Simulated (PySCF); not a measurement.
Run report: C$_{5}$H$_{4}$O$_{3}$, NMR shielding calculation

C$_{5}$H$_{4}$O$_{3}$, computed with GIAO KT2/pcSseg-1 NMR shielding, non-relativistic, gas phase (PySCF 2.14.0).

The geometry comes from this level: GFN2-xTB. It belongs to a series of runs on one base structure; here: KT2/pcSseg-1; guess huckel; level_shift 0.1. Figures and captions count atoms from 1; the log counts them from 0 in places.

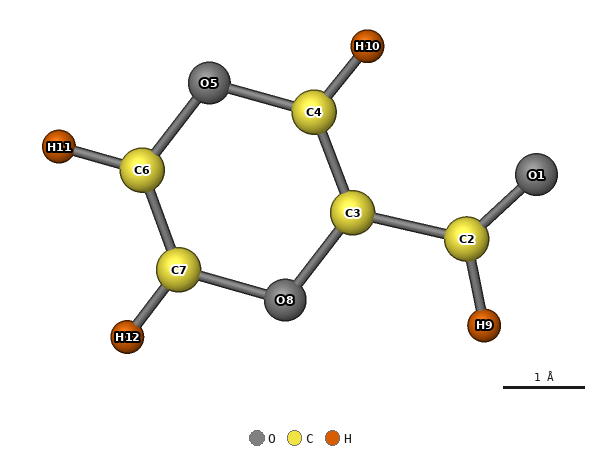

*The input geometry (ball-and-stick view, seen at a tilt; atoms are numbered from 1 in the order of the input).*

Bond lengths as drawn: C–C 1.32 to 1.45 Å, C–H 1.07 to 1.10 Å and C–O 1.21 to 1.40 Å.

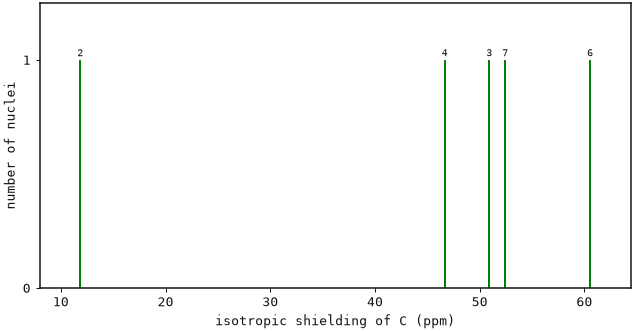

*Isotropic shieldings of the carbon nuclei in this fixed geometry, labelled by atom number; shielding grows to the right, so chemical shift grows to the left.*

The least shielded is C2 (11.9 ppm), the most shielded C6 (60.5 ppm).

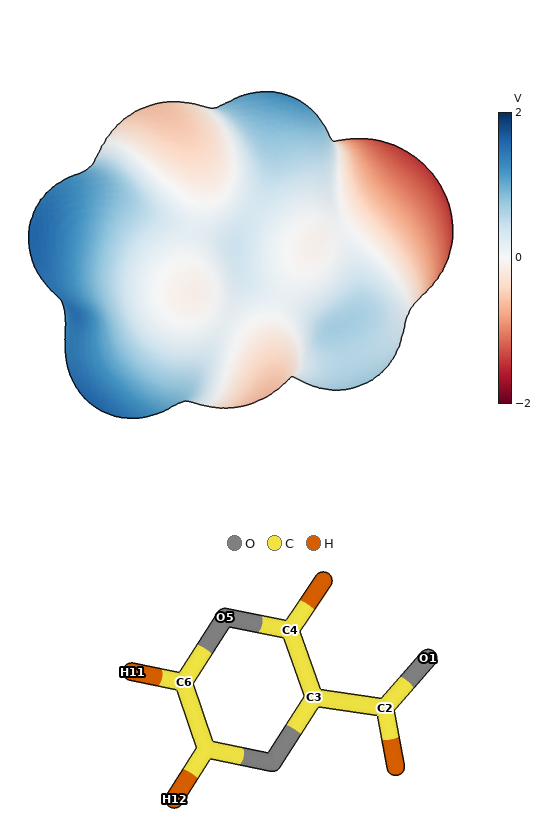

*The electrostatic potential painted on the density surface at 0.002 e/bohr³, seen at a tilt; red is negative and blue positive. The bare structure is drawn below in the same view.*

A positive charge is drawn to the negative regions and a negative charge to the positive ones.

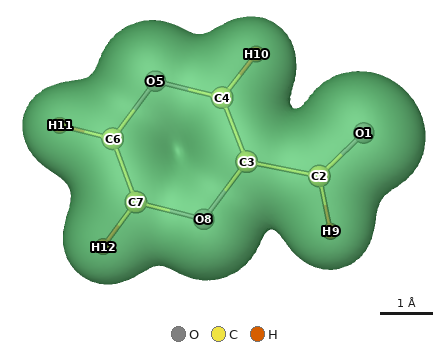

*Isosurface of the total electron density at 0.1 e/Å³ (green), seen face on.*

At this value the surface is in one piece. On the grid the lowest density along these lines, outside the cores, is 2.8 e/Å³ (C–O, 1.21 Å), 2.4 e/Å³ (C–C, 1.32 Å), 2 e/Å³ (C–H, 1.07 Å) and 2 e/Å³ (C–O, 1.35 Å).

The input and output of the run follow.

## The input
```
{"job": {"kind": "nmr", "xc": "KT2", "basis": "pcSseg-1", "pop": false, "scf": {"guess": "huckel", "level_shift": 0.1}}, "charge": 0, "multiplicity": 1}
O     -2.615742    -1.576933     0.238005
C     -1.776308    -1.183999    -0.537135
C     -0.608141    -0.401813    -0.166864
C     -0.354614    -0.040440     1.099990
O      0.710795     0.682747     1.503817
C      1.556799     1.033469     0.445466
C      1.323934     0.687106    -0.808465
O      0.239964    -0.049208    -1.226503
H     -1.829406    -1.390990    -1.619832
H     -1.021165    -0.323236     1.899795
H      2.403326     1.608178     0.771016
H      1.971756     0.954433    -1.625316
```

The first line tells a small driver script what to run in PySCF; the rest is the geometry in Å.

Launched with:
```bash
OMP_NUM_THREADS=1 python <driver script> task.json out
```

## Log
```
final grid: 111152 points
cycle   1  E = -411.5646890345  dE =  9.955e+00  |g| = 7.119e+00  |ddm| = 9.080e+00
cycle   2  E = -357.6364612919  dE =  5.393e+01  |g| = 1.423e+01  |ddm| = 6.892e+01
cycle   3  E = -414.4673172695  dE = -5.683e+01  |g| = 5.365e+00  |ddm| = 7.370e+01
cycle   4  E = -393.8885964437  dE =  2.058e+01  |g| = 8.581e+00  |ddm| = 2.768e+01
cycle   5  E = -421.7929852829  dE = -2.790e+01  |g| = 3.202e+00  |ddm| = 2.014e+01
cycle   6  E = -424.7041453197  dE = -2.911e+00  |g| = 1.473e+00  |ddm| = 3.304e+00
cycle   7  E = -424.9028564808  dE = -1.987e-01  |g| = 1.185e+00  |ddm| = 2.213e+00
cycle   8  E = -425.1663163012  dE = -2.635e-01  |g| = 2.731e-01  |ddm| = 1.002e+00
cycle   9  E = -425.1785702659  dE = -1.225e-02  |g| = 1.650e-01  |ddm| = 2.622e-01
cycle  10  E = -425.1839189325  dE = -5.349e-03  |g| = 6.004e-02  |ddm| = 1.310e-01
cycle  11  E = -425.1849318340  dE = -1.013e-03  |g| = 2.115e-02  |ddm| = 9.330e-02
cycle  12  E = -425.1850053635  dE = -7.353e-05  |g| = 1.176e-02  |ddm| = 2.235e-02
cycle  13  E = -425.1850382378  dE = -3.287e-05  |g| = 5.140e-03  |ddm| = 1.217e-02
cycle  14  E = -425.1850455679  dE = -7.330e-06  |g| = 1.309e-03  |ddm| = 6.429e-03
cycle  15  E = -425.1850461044  dE = -5.366e-07  |g| = 6.687e-04  |ddm| = 2.682e-03
cycle  16  E = -425.1850461945  dE = -9.013e-08  |g| = 2.447e-04  |ddm| = 7.933e-04
cycle  17  E = -425.1850462070  dE = -1.248e-08  |g| = 2.867e-05  |ddm| = 2.782e-04
cycle  18  E = -425.1850462072  dE = -1.939e-10  |g| = 2.215e-05  |ddm| = 5.357e-05
level shift removed, Fock matrix diagonalised once more
converged SCF energy = -425.1850462072

GIAO shielding tensors (ppm)
atom      isotropic    diamagn.    paramagn.     s11        s22        s33       span
  0 O     -234.459     399.514    -633.972   -771.897   -329.046    397.566   1169.463
  1 C       11.854     243.989    -232.136    -63.924     10.944     88.540    152.464
  2 C       50.916     261.251    -210.335    -13.732     64.786    101.694    115.426
  3 C       46.647     253.382    -206.735    -21.399     57.568    103.770    125.169
  4 O      199.057     394.881    -195.824    116.020    130.404    350.747    234.727
  5 C       60.542     252.503    -191.962    -11.057     92.859     99.823    110.880
  6 C       52.435     250.610    -198.175    -25.345     83.455     99.196    124.541
  7 O      221.312     398.084    -176.772    157.167    174.790    331.978    174.812
  8 H       22.574      27.087      -4.513     21.559     21.866     24.297      2.738
  9 H       25.216      31.376      -6.160     24.190     25.132     26.325      2.135
 10 H       26.357      29.514      -3.157     26.050     26.113     26.909      0.859
 11 H       26.042      29.696      -3.655     25.578     25.626     26.921      1.343
```

## Results in brief

| quantity | value |
| --- | --- |
| outcome | converged |
| total energy | −425.185046 hartree |
| HOMO | −5.07 eV |
| LUMO | −2.90 eV |
| dipole moment | 3.43 D |
| isotropic shielding, O | −234.5 to 221.3 ppm |
| isotropic shielding, C | 11.9 to 60.5 ppm |
| isotropic shielding, H | 22.6 to 26.4 ppm |
| hardware | 1 CPU thread, shared host |
| wall time | 36 s |
| peak memory | 0.67 GiB |

Settings chosen away from the usual ones: KT2/pcSseg-1; guess huckel; level_shift 0.1.

Hardware used: one thread of Arm Neoverse V1. The machine was shared with other jobs.
